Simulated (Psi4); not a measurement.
# OMP2/cc-pVTZ (density fitting for correlation) run of LiCl (SMILES [Li][Cl])

Aim: the energy change on altering one bond length of LiCl at OMP2/cc-pVTZ (density fitting for correlation), from 2 runs. 

The results are computed with Psi4 1.11.

1 further run of the same task is left out (it didn't finish).

### 1 The system as given

The species is LiCl (2 atoms), meant as a singlet with charge 0. SMILES: `[Li][Cl]`. The shape is that of a PBE0-D4/def2-TZVP optimisation.

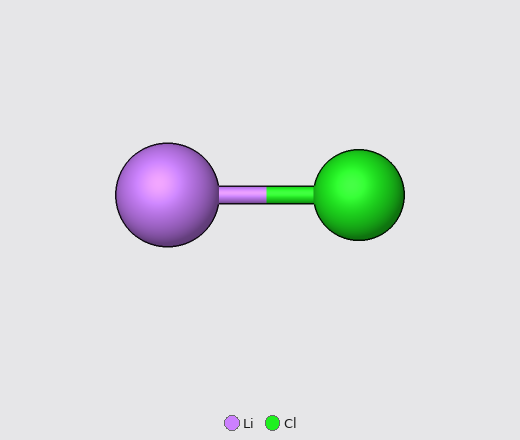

Viewed from a chosen angle; lithium purple, chlorine green.

### 2 The energy at OMP2/cc-pVTZ (density fitting for correlation)

The input, run.py:

```python
import psi4

psi4.set_memory('2200 MB')
psi4.set_num_threads(1)
psi4.set_output_file('clli.out', False)

mol = psi4.geometry("""
0 1
Li     0.857060    -0.306110     0.430800
Cl    -0.857060     0.306110    -0.430800
symmetry c1
""")

options = {'basis': 'cc-pVTZ', 'reference': 'rhf', 'puream': True, 'e_convergence': 1e-09, 'd_convergence': 1e-08, 'scf_type': 'pk', 'num_frozen_docc': 5}
psi4.set_options(options)

E = psi4.energy("omp2")
print(f'omp2 energy: {E:.10f} Eh')
```

Run with:

```bash
$ python run.py
```

clli.out:

```text
[...]
  Running in c1 symmetry.
[...]
  Nuclear repulsion =   13.401573267131242
[...]
  Multiplicity = 1
[...]
  Nalpha       = 10
  Nbeta        = 10
[...]
    Number of basis functions: 64
[...]
   @RHF iter   1:  -467.00525251512545   -4.65347e-01   4.33760e-03 DIIS/ADIIS
[...]
   @RHF iter   9:  -467.05106990454334   -1.34150e-11   6.68302e-09 DIIS
[...]
    Orbital Energies [Eh]
    ---------------------
    Doubly Occupied:
       1A   -104.727198     2A    -10.453538     3A     -7.919700
       4A     -7.919441     5A     -7.919441     6A     -2.479784
       7A     -0.971983     8A     -0.407260     9A     -0.379150
      10A     -0.379150
[...]
  @RHF Final Energy:  -467.05106990454334
   => Energetics <=
    Nuclear Repulsion Energy =             13.4015732671312424
    One-Electron Energy =                -673.7919990367456649
    Two-Electron Energy =                 193.3393558650711554
    Total Energy =                       -467.0510699045432830
[...]
 Multipole Moments:
 ------------------------------------------------------------------------------------
     Multipole            Electronic (a.u.)      Nuclear  (a.u.)        Total (a.u.)
 ------------------------------------------------------------------------------------
 L = 1.  Multiply by 2.5417464519 to convert [e a0] to [Debye]
 Dipole X            :          0.0000000           -0.0000000            0.0000000
 Dipole Y            :         -0.0000000            0.0000000           -0.0000000
 Dipole Z            :          4.1210106           -1.3020944            2.8189161
 Magnitude           :                                                    2.8189161
[...]
	Warning: cc_lambda option is changed to TRUE
	For this residual convergence, default PCG convergence is:     1.00e-07
[...]
	DF-MP2 Total Energy (a.u.)         :  -467.26478259774910
[...]
	DF-MP2 Total Energy (a.u.)         :  -467.26602863436381
[...]
	DF-OMP2 Total Energy (a.u.)        :  -467.26602863436625
[...]
```

Standard output:

```text
omp2 energy: -467.2660286344 Eh
```

It took 81 s on 1 thread of Intel Xeon at 2.50GHz (Skylake/Cascade Lake), shared host; peak memory 0.45 GiB.

### 3 The distorted shape at the same level

The input, input.inp:

```
memory 2.2 GB

molecule geom {
  Li     2.228328    -0.795876     1.120066
  Cl    -0.857060     0.306110    -0.430800
  symmetry c1
}

set globals {
  reference rhf
  puream true
  e_convergence 1e-09
  d_convergence 1e-08
  scf_type pk
  num_frozen_docc 5
}

e, wfn = energy('omp2/cc-pVTZ', return_wfn=True)
```

Run with:

```bash
$ psi4 -i input.inp -o input.out -n 1
```

input.out:

```text
[...]
  Running in c1 symmetry.
[...]
  Nuclear repulsion =    7.445385982733059
[...]
  Multiplicity = 1
[...]
  Nalpha       = 10
  Nbeta        = 10
[...]
    Number of basis functions: 64
[...]
   @RHF iter   1:  -466.90491053362609   -4.50496e-01   4.47178e-03 DIIS/ADIIS
[...]
   @RHF iter  10:  -466.96210742168063   -7.44649e-12   3.31562e-09 DIIS
[...]
    Orbital Energies [Eh]
    ---------------------
    Doubly Occupied:
       1A   -104.655042     2A    -10.379496     3A     -7.845586
       4A     -7.845288     5A     -7.845288     6A     -2.619612
       7A     -0.882468     8A     -0.299318     9A     -0.298923
      10A     -0.298923
[...]
  @RHF Final Energy:  -466.96210742168063
   => Energetics <=
    Nuclear Repulsion Energy =              7.4453859827330593
    One-Electron Energy =                -662.8750981453185886
    Two-Electron Energy =                 188.4676047409048181
    Total Energy =                       -466.9621074216806846
[...]
 Multipole Moments:
 ------------------------------------------------------------------------------------
     Multipole            Electronic (a.u.)      Nuclear  (a.u.)        Total (a.u.)
 ------------------------------------------------------------------------------------
 L = 1.  Multiply by 2.5417464519 to convert [e a0] to [Debye]
 Dipole X            :          0.0000000           -0.0000000            0.0000000
 Dipole Y            :          0.0000000            0.0000000            0.0000000
 Dipole Z            :          8.3016761           -2.3437487            5.9579274
 Magnitude           :                                                    5.9579274
[...]
	Warning: cc_lambda option is changed to TRUE
	For this residual convergence, default PCG convergence is:     1.00e-07
[...]
	DF-MP2 Total Energy (a.u.)         :  -467.17442456110973
[...]
	DF-MP2 Total Energy (a.u.)         :  -467.17618174604752
[...]
	DF-OMP2 Total Energy (a.u.)        :  -467.17618174605320
[...]
```

Wall time 79 s (1 thread of Intel Xeon at 2.50GHz (Skylake/Cascade Lake), shared host); peak memory 0.45 GiB.

### 4 What came out

At OMP2/cc-pVTZ (density fitting for correlation), 5 core orbitals frozen:

| quantity | value |
| --- | --- |
| first shape: total energy | -467.26603 Eh |
| first shape: HOMO energy (Hartree–Fock orbitals) | -10.32 eV |
| first shape: LUMO energy (Hartree–Fock orbitals) | -0.26 eV |
| first shape: HOMO–LUMO gap (Hartree–Fock orbitals) | 10.05 eV |
| first shape: correlation energy (5 core orbitals frozen) | -215.0 mEh |
| distorted shape: total energy | -467.17618 Eh |
| distorted shape: HOMO energy (Hartree–Fock orbitals) | -8.13 eV |
| distorted shape: LUMO energy (Hartree–Fock orbitals) | -1.63 eV |
| distorted shape: HOMO–LUMO gap (Hartree–Fock orbitals) | 6.50 eV |
| distorted shape: correlation energy (5 core orbitals frozen) | -214.1 mEh |
| energy change with the Li1–Cl2 bond stretched from 2.014 to 3.625 Å | 2.445 eV |

In words: With the Li1–Cl2 bond stretched from 2.014 to 3.625 Å the energy rises by 2.44 eV (236 kJ/mol). The first shape isn't relaxed at this level, so the change isn't measured from a minimum.
